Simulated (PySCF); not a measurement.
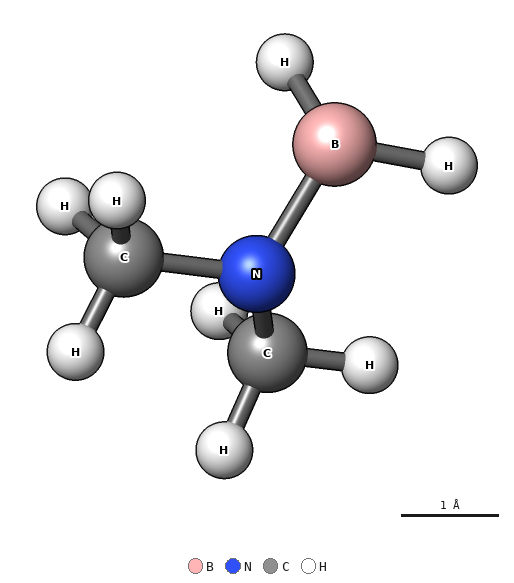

**Figure 1.** The input geometry (ball-and-stick view, seen at a tilt). Bond lengths as drawn: B–H 1.23 to 1.25 Å, B–N 1.56 Å, C–H 1.09 to 1.12 Å and C–N 1.43 to 1.44 Å.

# EPR calculation, with input and output: C$_{2}$H$_{8}$BN (charge −1)

The run: EPR calculation of C$_{2}$H$_{8}$BN, charge −1, multiplicity 2. Method and program: UKS B3LYP, pcH-1 on B C H N, non-relativistic, mean-field spin-orbit, GIAO (PySCF 2.14.0).

It belongs to a series of runs on one base structure; here: X = H replaced by NMe2.

**What the program printed**
```
UKS, coarse grid
  cycle   1  E = -160.50957558  |g| = 3.69e-01
  cycle   2  E = -160.41168749  |g| = 5.83e-01
  cycle   3  E = -160.60106546  |g| = 9.31e-02
  cycle   4  E = -160.60449426  |g| = 2.65e-02
  cycle   5  E = -160.60482259  |g| = 3.76e-03
  cycle   6  E = -160.60483016  |g| = 1.81e-03
  cycle   7  E = -160.60483229  |g| = 6.11e-04
UKS, final grid
  cycle   1  E = -160.60484835  |g| = 6.46e-04
  cycle   2  E = -160.60484824  |g| = 8.58e-04
  cycle   3  E = -160.60484860  |g| = 9.87e-05
  cycle   4  E = -160.60484860  |g| = 4.68e-05
  cycle   5  E = -160.60484860  |g| = 1.55e-05
E = -160.60484860 Eh   <S^2> = 0.7519 (exact 0.7500)
g shifts (ppm)      1          2          3
  rmc           -80        -80        -80
  gc             12         18          1
  oz_so         -85        109        184
  total        -153         48        104
hyperfine (MHz)  atom isotope    a_iso     a_fc   dipolar eigenvalues
    0   11B     234.85     234.85    -35.64    -34.32     69.96
    1   14N      13.44      13.44     -0.91     -0.84      1.74
    2   13C      75.54      75.54     -2.03     -1.14      3.17
    3   13C       8.71       8.71     -1.78     -0.73      2.51
    4    1H     -13.72     -13.72    -16.70     -0.20     16.91
    5    1H       8.09       8.09    -16.42      0.21     16.21
    6    1H      10.86      10.86     -1.80     -1.43      3.23
    7    1H      -0.94      -0.94     -3.14     -1.35      4.49
    8    1H       6.41       6.41     -3.38     -1.34      4.71
    9    1H      -1.79      -1.79     -5.29     -1.57      6.86
   10    1H       1.49       1.49     -2.19     -1.83      4.02
   11    1H       5.45       5.45     -1.94     -1.29      3.23
```

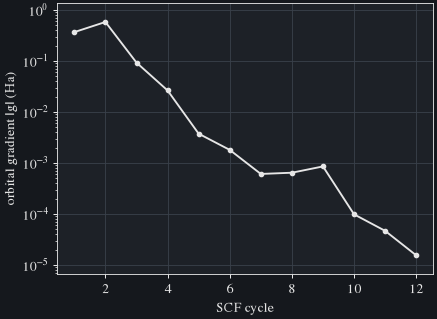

**Figure 2.** Convergence of the self-consistent field: orbital gradient |g| against the SCF cycle. All cycles printed in the log are drawn one after another.

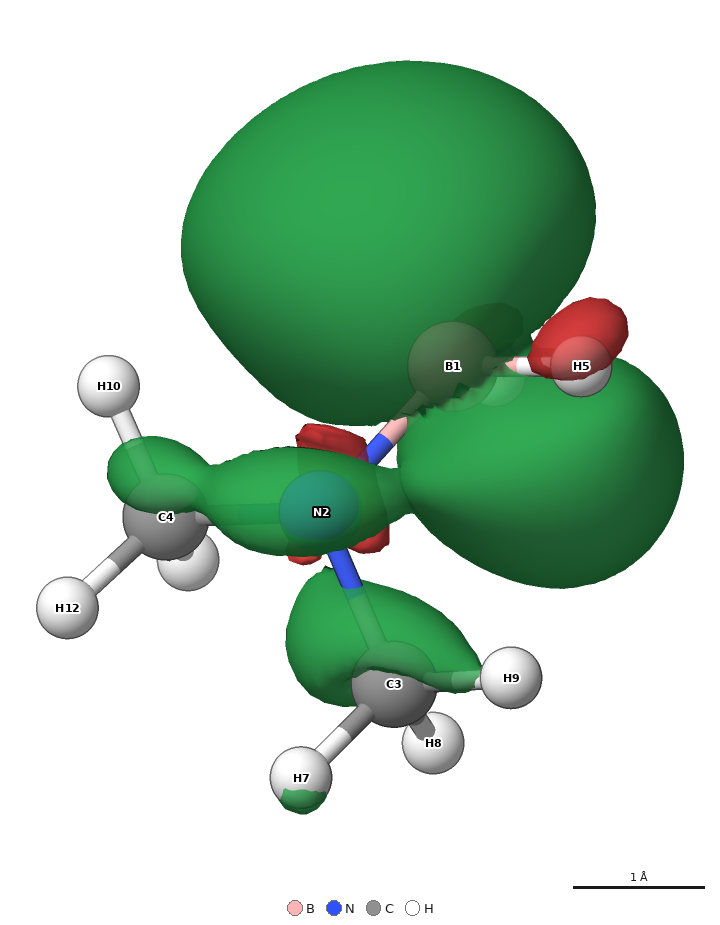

**Figure 3.** Isosurfaces of the spin density (α minus β) at +0.008 (green) and −0.008 e/Å³ (red), seen at a tilt. The unpaired spin (1 electron) lies mostly on B1 (about 0.7), in electrons by Hirshfeld's partition.

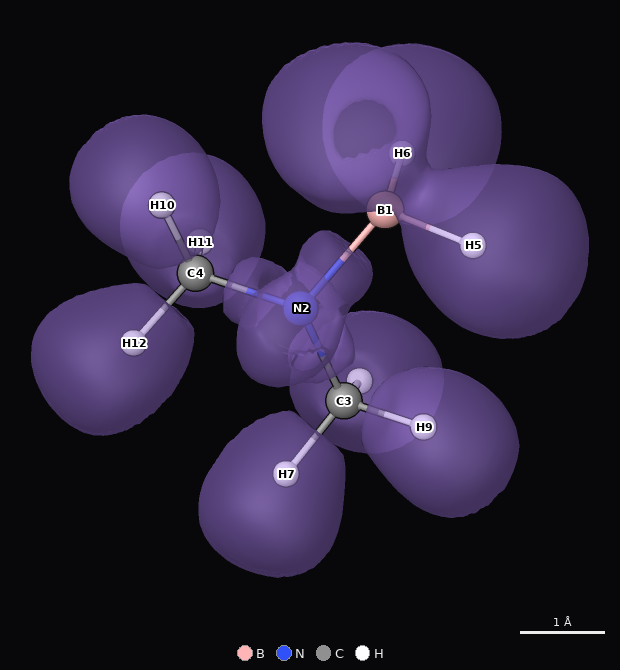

**Figure 4.** Isosurface of the electron localisation function at 0.75 (purple), seen at a tilt. Core shells and regions of very low density are left out. Values along some short contacts: C–N (1.43 Å): the ELF peaks at about 0.95 between the atoms, which marks a shared electron pair.

This output came from the following input.

**Input file**
```
{"job": {"kind": "epr", "basis": "pcH-1"}, "charge": -1, "multiplicity": 2}
B     -0.468786     1.566905     0.253872
N      0.078714     0.271487    -0.431194
C     -0.825609    -0.843170    -0.427836
C      1.358733    -0.133911     0.052185
H     -1.559933     1.881766    -0.229182
H     -0.511968     1.473203     1.502765
H     -0.459109    -1.672259    -1.073215
H     -1.000514    -1.284809     0.583568
H     -1.791736    -0.514205    -0.811763
H      2.047298     0.712819     0.006145
H      1.354965    -0.498859     1.108718
H      1.779143    -0.959653    -0.560088
```

The first line tells a small driver script what to run in PySCF; the rest is the geometry in Å.

Run as:
```bash
OMP_NUM_THREADS=1 python <driver script> task.json out
```

**Key numbers**

```csv
quantity,value
outcome,converged
total energy,−160.604849 hartree
⟨S²⟩,0.752
isotropic g,2.0023
hardware,"1 CPU thread, shared host"
wall time,22 s
peak memory,0.63 GiB
```

Hardware: one thread of Arm Neoverse V1. The machine was shared with other jobs.
